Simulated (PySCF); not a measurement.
# SiH7OF3: geometry relaxation

System: SiH7OF3.
Method: PBE0-D3(BJ)/def2-SVPD geometry optimisation, gas phase (PySCF 2.14.0).

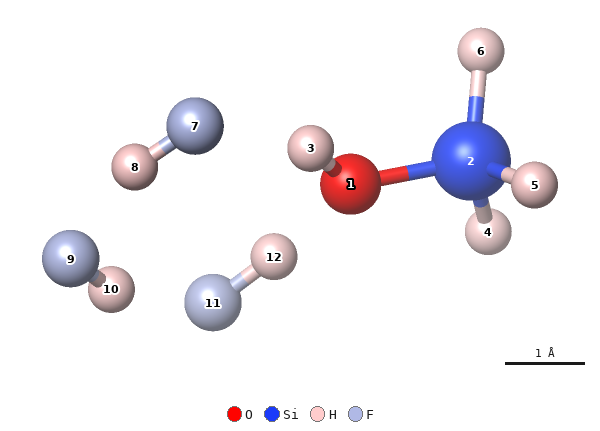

*The starting structure (ball-and-stick view, seen at a tilt; atoms are numbered from 1 in the order of the input).*

Bond lengths as drawn: F–H 0.95 to 1.00 Å, H–O 0.98 Å, H–Si 1.45 to 1.47 Å and O–Si 1.61 Å.

**The input**
```
{"job": {"xc": "PBE0", "basis": "def2-SVPD", "d3": "d3bj", "grid": 2, "kind": "geom", "shake": 0.01}, "charge": 0, "multiplicity": 1, "parts": [{"atoms": "0-5", "charge": 0, "multiplicity": 1}, {"atoms": "6-7", "charge": 0, "multiplicity": 1}, {"atoms": "8-9", "charge": 0, "multiplicity": 1}, {"atoms": "10-11", "charge": 0, "multiplicity": 1}]}
O     -1.045141    -0.010603     0.916616
Si     0.380198    -0.742689     0.729715
H     -1.239701     0.680861     1.584594
H      0.115252    -1.611280    -0.395779
H      0.689551    -1.463980     1.953541
H      1.392159     0.275080     0.426390
F     -2.334338     1.846514     2.501474
H     -3.242442     1.910235     2.233854
F     -4.518309     1.483631     1.317426
H     -4.276744     0.834531     0.638573
F     -3.269997    -0.121498    -0.101733
H     -2.324080    -0.140576     0.236894
```

The first line tells a small driver script what to run in PySCF; the rest is the geometry in Å.

Launch command:
```bash
OMP_NUM_THREADS=1 python <driver script> task.json out
```

**The program's output**
```
step   0  E = -667.68466112  max force = 0.055672
step   1  E = -667.69400249  max force = 0.005450
step   2  E = -667.68971483  max force = 0.020339
step   3  E = -667.69428004  max force = 0.006106
step   4  E = -667.69476619  max force = 0.001827
step   5  E = -667.69476851  max force = 0.002753
step   6  E = -667.69491186  max force = 0.000968
step   7  E = -667.69496474  max force = 0.001258
step   8  E = -667.69501732  max force = 0.001473
step   9  E = -667.69505659  max force = 0.001033
step  10  E = -667.69506733  max force = 0.001015
step  11  E = -667.69507484  max force = 0.000408
optimisation converged
```

**Trajectory as extended XYZ (Å, eV, eV/Å), 12 frames, from step=0 to step=11**
```
12
Properties=species:S:1:pos:R:3:forces:R:3 step=0 energy=-18168.62505
O    -1.0451   -0.0106    0.9166   -2.8628   1.7525   0.6201
Si    0.3802   -0.7427    0.7297    1.7298  -0.5643  -0.2270
H    -1.2397    0.6809    1.5846    0.0125  -0.2412  -0.1995
H     0.1153   -1.6113   -0.3958    0.1101  -0.6135  -0.6210
H     0.6895   -1.4640    1.9535    0.3362  -0.4190   0.5325
H     1.3922    0.2751    0.4264    0.4562   0.1958  -0.0791
F    -2.3343    1.8465    2.5015   -0.0152   0.1196   0.0963
H    -3.2424    1.9102    2.2338    0.2530  -0.3163  -0.2327
F    -4.5183    1.4836    1.3174   -0.1936  -0.3519  -0.5168
H    -4.2767    0.8345    0.6386    0.3233   0.4634   0.6854
F    -3.2700   -0.1215   -0.1017    0.5393  -0.1114   0.0358
H    -2.3241   -0.1406    0.2369   -0.6888   0.0863  -0.0939
12
Properties=species:S:1:pos:R:3:forces:R:3 step=1 energy=-18168.87925
O    -1.1742    0.0741    0.9588   -0.0081  -0.1342  -0.1636
Si    0.3225   -0.6986    0.7496    0.1221   0.0256   0.0612
H    -1.3175    0.7474    1.6434   -0.0450   0.1656   0.1806
H     0.1257   -1.6188   -0.3940   -0.0491  -0.0213  -0.0549
H     0.6695   -1.4471    1.9854    0.0087  -0.0129   0.0447
H     1.3683    0.3169    0.4525   -0.0001   0.0186   0.0014
F    -2.3516    1.9037    2.5473    0.0433  -0.1175  -0.1126
H    -3.1972    1.7930    2.1271   -0.1173   0.1549   0.1281
F    -4.5102    1.4640    1.2891    0.2802   0.0007   0.0981
H    -4.1091    0.8285    0.6919   -0.1754  -0.1380  -0.2234
F    -3.3024   -0.1451   -0.1470   -0.0474   0.0843   0.0934
H    -2.3960   -0.1134    0.2580   -0.0119  -0.0258  -0.0530
12
Properties=species:S:1:pos:R:3:forces:R:3 step=2 energy=-18168.76257
O    -1.1663    0.0804    0.9735    0.1545  -0.2710  -0.2648
Si    0.3332   -0.6898    0.7651   -0.0817   0.0683   0.0457
H    -1.3160    0.7553    1.6618   -0.2058   0.0378  -0.0226
H     0.1216   -1.6060   -0.3844    0.0089  -0.0035  -0.0027
H     0.6807   -1.4425    2.0008    0.0248  -0.0041   0.0066
H     1.3765    0.3277    0.4645    0.0231  -0.0019   0.0037
F    -2.3391    1.8487    2.4919    0.3609   0.3217   0.4884
H    -3.2402    1.8634    2.1889    0.1713  -0.3241  -0.3079
F    -4.3724    1.4410    1.3103   -1.0459   0.3940   0.0791
H    -4.2038    0.7950    0.6192    0.5979   0.0079   0.2299
F    -3.3270   -0.1088   -0.1083    0.1146  -0.5019  -0.5572
H    -2.3957   -0.1256    0.2358   -0.1227   0.2767   0.3018
12
Properties=species:S:1:pos:R:3:forces:R:3 step=3 energy=-18168.88680
O    -1.1700    0.0765    0.9655    0.0563  -0.1425  -0.1542
Si    0.3292   -0.6944    0.7578   -0.0043   0.0387   0.0425
H    -1.3183    0.7524    1.6526   -0.1151   0.0493   0.0272
H     0.1219   -1.6122   -0.3901   -0.0089  -0.0018  -0.0102
H     0.6760   -1.4454    1.9941    0.0151  -0.0022   0.0148
H     1.3732    0.3226    0.4585    0.0109   0.0053   0.0042
F    -2.3434    1.8764    2.5205    0.2060   0.0875   0.1721
H    -3.2206    1.8280    2.1570   -0.0295  -0.0989  -0.1257
F    -4.4428    1.4554    1.3026   -0.3140   0.1762   0.0878
H    -4.1550    0.8088    0.6527    0.2315  -0.0676   0.0086
F    -3.3150   -0.1270   -0.1279   -0.0062  -0.1696  -0.2026
H    -2.3955   -0.1195    0.2471   -0.0419   0.1258   0.1354
12
Properties=species:S:1:pos:R:3:forces:R:3 step=4 energy=-18168.90003
O    -1.1747    0.0650    0.9519   -0.0615   0.0663   0.0332
Si    0.3327   -0.6938    0.7601   -0.0223  -0.0107  -0.0130
H    -1.3408    0.7430    1.6359    0.0194  -0.0100   0.0133
H     0.1287   -1.6122   -0.3888    0.0191  -0.0012   0.0047
H     0.6785   -1.4432    1.9987    0.0006   0.0160   0.0069
H     1.3744    0.3268    0.4628   -0.0056   0.0092   0.0132
F    -2.3352    1.8804    2.5284    0.0545   0.0129   0.0350
H    -3.2101    1.8246    2.1560    0.0178  -0.0355  -0.0361
F    -4.4602    1.4590    1.2997   -0.0496   0.0210   0.0026
H    -4.1426    0.8117    0.6612    0.0631  -0.0279  -0.0094
F    -3.3124   -0.1455   -0.1479   -0.0940   0.0421   0.0093
H    -2.4076   -0.1035    0.2606    0.0584  -0.0822  -0.0596
12
Properties=species:S:1:pos:R:3:forces:R:3 step=5 energy=-18168.90009
O    -1.1849    0.0747    0.9597   -0.0113  -0.0522  -0.0672
Si    0.3227   -0.6845    0.7658    0.0074   0.0073   0.0167
H    -1.3482    0.7507    1.6464   -0.0096  -0.0048   0.0000
H     0.1260   -1.6045   -0.3835   -0.0007   0.0077   0.0074
H     0.6712   -1.4328    2.0044   -0.0064   0.0111   0.0048
H     1.3648    0.3366    0.4710   -0.0095   0.0099   0.0067
F    -2.3261    1.8862    2.5386   -0.0657  -0.0332  -0.0581
H    -3.1927    1.8123    2.1475    0.0050   0.0391   0.0441
F    -4.4786    1.4587    1.2913    0.1416   0.0219   0.0739
H    -4.1223    0.8128    0.6700   -0.0627  -0.0145  -0.0431
F    -3.3249   -0.1374   -0.1442    0.0593  -0.0485  -0.0265
H    -2.4077   -0.1240    0.2405   -0.0474   0.0562   0.0414
12
Properties=species:S:1:pos:R:3:forces:R:3 step=6 energy=-18168.90399
O    -1.1903    0.0705    0.9537    0.0044  -0.0167  -0.0206
Si    0.3206   -0.6833    0.7662    0.0056   0.0005   0.0066
H    -1.3561    0.7462    1.6403   -0.0041   0.0026   0.0088
H     0.1298   -1.6047   -0.3826    0.0042   0.0036   0.0051
H     0.6674   -1.4287    2.0070   -0.0071   0.0108   0.0057
H     1.3600    0.3413    0.4741   -0.0102   0.0104   0.0069
F    -2.3270    1.8831    2.5352    0.0198  -0.0136  -0.0055
H    -3.1957    1.8150    2.1490   -0.0154   0.0110   0.0057
F    -4.4612    1.4604    1.2990    0.0498   0.0015   0.0169
H    -4.1289    0.8123    0.6666   -0.0037  -0.0105  -0.0165
F    -3.3229   -0.1428   -0.1490   -0.0448  -0.0124  -0.0272
H    -2.4098   -0.1199    0.2445    0.0013   0.0128   0.0141
12
Properties=species:S:1:pos:R:3:forces:R:3 step=7 energy=-18168.90543
O    -1.1967    0.0682    0.9513   -0.0647  -0.0034  -0.0323
Si    0.3195   -0.6766    0.7729   -0.0192   0.0083   0.0022
H    -1.3676    0.7429    1.6383    0.0096  -0.0008   0.0057
H     0.1403   -1.6007   -0.3757    0.0112   0.0010   0.0059
H     0.6625   -1.4164    2.0179   -0.0003   0.0048   0.0057
H     1.3521    0.3558    0.4857   -0.0012   0.0075   0.0043
F    -2.3192    1.8771    2.5329    0.0366   0.0132   0.0305
H    -3.1917    1.8178    2.1526    0.0011  -0.0152  -0.0156
F    -4.4413    1.4591    1.3029   -0.0169   0.0173   0.0086
H    -4.1250    0.8094    0.6631    0.0081  -0.0104  -0.0095
F    -3.3364   -0.1483   -0.1581    0.0358   0.0099   0.0239
H    -2.4249   -0.1176    0.2413   -0.0001  -0.0321  -0.0294
12
Properties=species:S:1:pos:R:3:forces:R:3 step=8 energy=-18168.90686
O    -1.2177    0.0635    0.9402    0.0046   0.0121   0.0197
Si    0.3074   -0.6669    0.7782    0.0057  -0.0006  -0.0006
H    -1.3938    0.7373    1.6278    0.0196   0.0062   0.0112
H     0.1502   -1.5965   -0.3690    0.0075  -0.0003   0.0036
H     0.6469   -1.3983    2.0292   -0.0064   0.0051   0.0030
H     1.3323    0.3754    0.4985   -0.0071   0.0064   0.0027
F    -2.3091    1.8758    2.5373    0.0276   0.0005   0.0147
H    -3.1810    1.8159    2.1537    0.0089  -0.0098  -0.0067
F    -4.4251    1.4601    1.3064   -0.0397   0.0104  -0.0067
H    -4.1228    0.8079    0.6610    0.0294  -0.0039   0.0044
F    -3.3428   -0.1512   -0.1626   -0.0758  -0.0021  -0.0329
H    -2.4295   -0.1246    0.2341    0.0255  -0.0241  -0.0123
12
Properties=species:S:1:pos:R:3:forces:R:3 step=9 energy=-18168.90793
O    -1.2305    0.0641    0.9382    0.0074  -0.0106   0.0019
Si    0.3004   -0.6561    0.7864    0.0083   0.0066   0.0063
H    -1.4059    0.7376    1.6272    0.0047   0.0000  -0.0047
H     0.1612   -1.5903   -0.3592    0.0030  -0.0004   0.0019
H     0.6359   -1.3801    2.0427   -0.0013  -0.0004   0.0015
H     1.3174    0.3955    0.5124   -0.0006   0.0025  -0.0006
F    -2.2978    1.8727    2.5415   -0.0016   0.0041   0.0078
H    -3.1693    1.8136    2.1553    0.0204  -0.0008   0.0081
F    -4.4150    1.4638    1.3097   -0.0027  -0.0431  -0.0531
H    -4.1190    0.8092    0.6621    0.0029   0.0261   0.0260
F    -3.3540   -0.1589   -0.1749   -0.0175   0.0152   0.0177
H    -2.4394   -0.1354    0.2219   -0.0231   0.0009  -0.0127
12
Properties=species:S:1:pos:R:3:forces:R:3 step=10 energy=-18168.90822
O    -1.2385    0.0578    0.9316   -0.0379   0.0199   0.0087
Si    0.2997   -0.6489    0.7935    0.0090   0.0013   0.0012
H    -1.4168    0.7325    1.6193    0.0166  -0.0114  -0.0091
H     0.1781   -1.5878   -0.3500    0.0058  -0.0033  -0.0006
H     0.6303   -1.3654    2.0554    0.0034  -0.0013   0.0001
H     1.3076    0.4126    0.5243    0.0034  -0.0011  -0.0003
F    -2.2878    1.8720    2.5488   -0.0340  -0.0129  -0.0257
H    -3.1579    1.8129    2.1591    0.0182   0.0067   0.0174
F    -4.4083    1.4622    1.3058    0.0093   0.0086   0.0065
H    -4.1132    0.8074    0.6583   -0.0136   0.0108   0.0092
F    -3.3696   -0.1596   -0.1775    0.0522  -0.0106   0.0028
H    -2.4518   -0.1399    0.2123   -0.0323  -0.0067  -0.0103
12
Properties=species:S:1:pos:R:3:forces:R:3 step=11 energy=-18168.90843
O    -1.2371    0.0588    0.9326   -0.0058  -0.0010   0.0018
Si    0.3006   -0.6495    0.7927    0.0051   0.0007   0.0008
H    -1.4130    0.7336    1.6202    0.0020  -0.0030  -0.0043
H     0.1779   -1.5885   -0.3507    0.0031  -0.0012   0.0002
H     0.6323   -1.3669    2.0538    0.0019   0.0000   0.0006
H     1.3098    0.4105    0.5225    0.0013   0.0003   0.0001
F    -2.2895    1.8699    2.5459   -0.0170   0.0005  -0.0031
H    -3.1611    1.8140    2.1603    0.0117  -0.0010   0.0029
F    -4.4104    1.4643    1.3059    0.0047  -0.0020  -0.0021
H    -4.1146    0.8088    0.6599   -0.0089   0.0102   0.0040
F    -3.3661   -0.1601   -0.1783    0.0210  -0.0038   0.0089
H    -2.4501   -0.1409    0.2141   -0.0190   0.0004  -0.0097
```

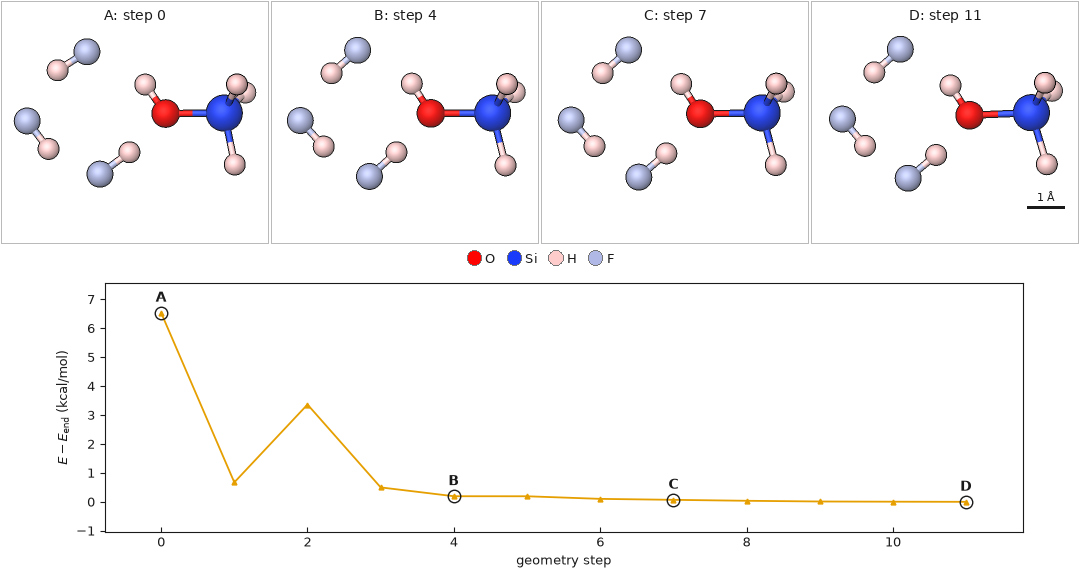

*Frames of the relaxation (ball-and-stick view, seen at a tilt) above the curves, on which the letters mark them (steps are counted from 0).*

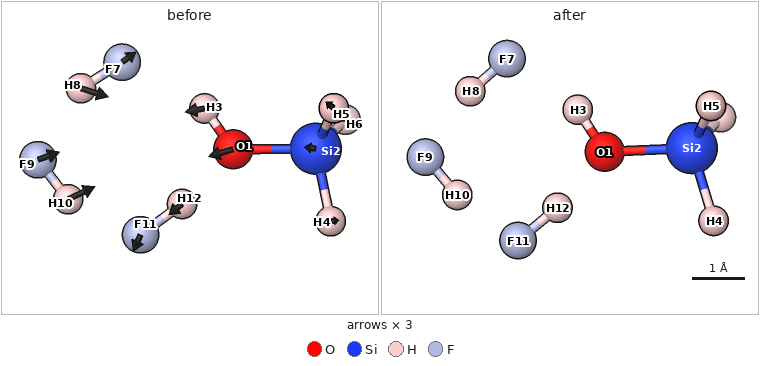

*Before (left) and after (right) the relaxation, at one scale (ball-and-stick view, seen at a tilt). The black arrows give the displacements, magnified 3 times.*

The energy falls by 6.53 kcal/mol in 11 geometry steps. Largest force component: 2.9 eV/Å at the start, 0.021 eV/Å at the end. The largest moves after the best rigid fit, 0.20 Å, are those of H8 and H10. Largest moves by element: H 0.20 Å, O 0.17 Å, F 0.15 Å, Si 0.08 Å. Among the contacts that change: O1–Si2 1.613 → 1.699 Å, Si2–H4 1.446 → 1.485 Å, Si2–H5 1.454 → 1.488 Å, Si2–H6 1.467 → 1.488 Å. Among the angles that change: Si2–O1–H3 125.0° → 120.5°, O1–Si2–H4 101.6° → 104.6°. (Atoms are counted from 1 in the order of the input.)

**Summary**

| quantity | value |
| --- | --- |
| outcome | converged |
| total energy | −667.695075 hartree |
| dipole moment | 2.98 D |
| point group | C1 |
| hardware | 1 CPU thread, shared host |
| wall time | 3 min |
| peak memory | 0.79 GiB |

Hardware used: one thread of AMD EPYC 7R43. The machine was shared with other jobs.
